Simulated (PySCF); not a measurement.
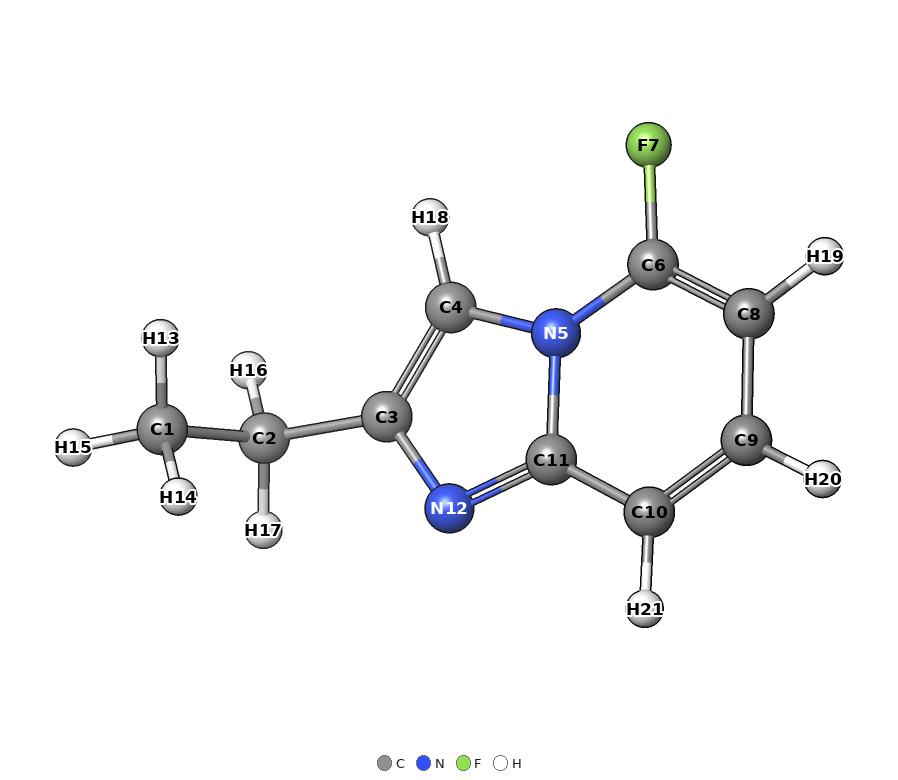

The geometry was computed by an optimisation with GFN2-xTB. No frequency run is at hand to confirm it as a minimum. Electric field gradients from the ground-state density, PBE0/pcSseg-1 (PySCF 2.14.0), non-relativistic apart from any core potentials.

Give the largest field-gradient component, the quadrupole coupling constant and the asymmetry for 14N at N5 (Q = 20.44 mb), 14N at N12 (Q = 20.44 mb).

```json
{"atom": "N5", "V_zz (a.u.)": "−0.398", "e²qQ/h (MHz)": "−1.91", "η": "0.46"}
{"atom": "N12", "V_zz (a.u.)": "−0.843", "e²qQ/h (MHz)": "−4.05", "η": "0.14"}
```

Timing: the PBE0/pcSseg-1 NMR shielding run behind this (21 atoms in its input) took 2.1 min (wall time) on one thread of Arm Neoverse N1, with a peak memory of 1.1 GiB. The host was shared with other jobs, which can slow a run.
